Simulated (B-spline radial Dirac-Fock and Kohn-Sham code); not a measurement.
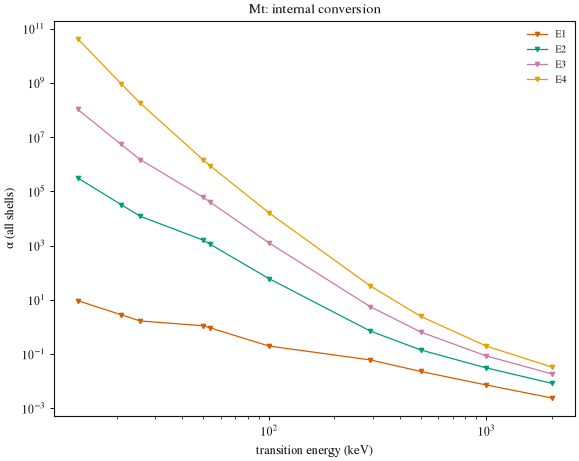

Total internal conversion coefficients against transition energy, at the marked points and joined by straight lines (also across edges). The total sums all shells and leaves out internal pair formation. The figure is for meitnerium (Z = 109). The calculation used a Dirac–Hartree–Slater potential of the neutral atom, no hole, surface-current nucleus (a B-spline radial atomic code).

### How do the multipoles rank at 100 keV?

E4 (16400), E3 (1280), E2 (61.5), E1 (0.200).

### Above what energy does an E1 transition emit more photons than conversion electrons?

Between 50.0 and 53.8 keV, where α drops through 1.
